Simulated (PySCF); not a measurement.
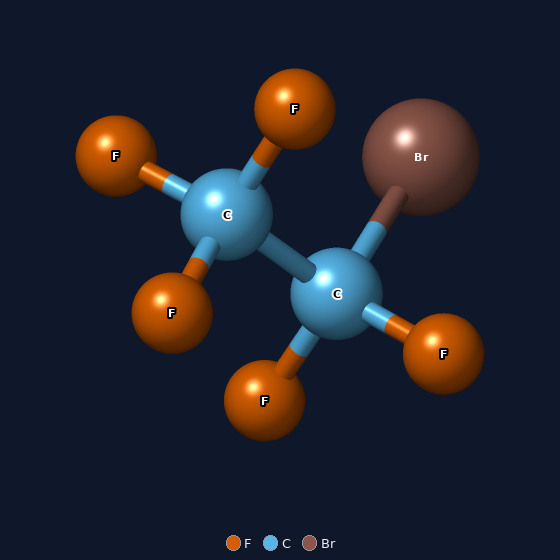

The molecule: C₂BrF₅, SMILES FC(F)(F)C(F)(F)Br.

Simulated rotational absorption lines between 18 and 26 GHz at 2 K: rigid rotor with the equilibrium constants and dipole of one optimised conformer (PBE0-D3(BJ)/def2-SVP, PySCF), commonest isotopes; no centrifugal distortion, hyperfine structure, internal rotation or nuclear-spin weights; lines within 1 MHz of each other are summed. Lines of different type are drawn apart.

Question: What are the rotational constants, and what kind of rotor is it?

Answer: Rotational constants A, B, C = 2.237, 1.052, 0.9550 GHz; Ray's κ = −0.85, an asymmetric top on the prolate side.

Question: Which dipole components drive the lines?

Answer:
|μa|, |μb|, |μc| = 0.41, 0.16, 0.00 D; a-type lines carry 83 % of the intensity in this range.

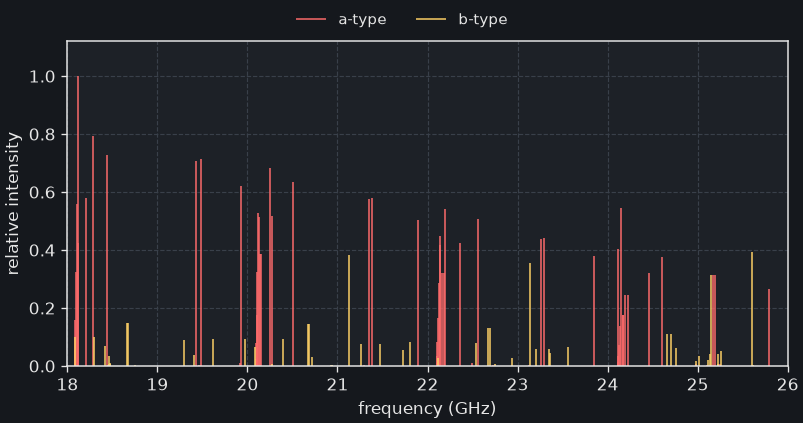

Known limits of this run: coarse grid, loose stop and no frequency check, small forces are noise and the end may be a saddle.

Cost: the PBE0-D3(BJ)/def2-SVP geometry optimisation behind this (8 atoms in its input) took 2.8 min of wall time on one thread (processor not recorded).
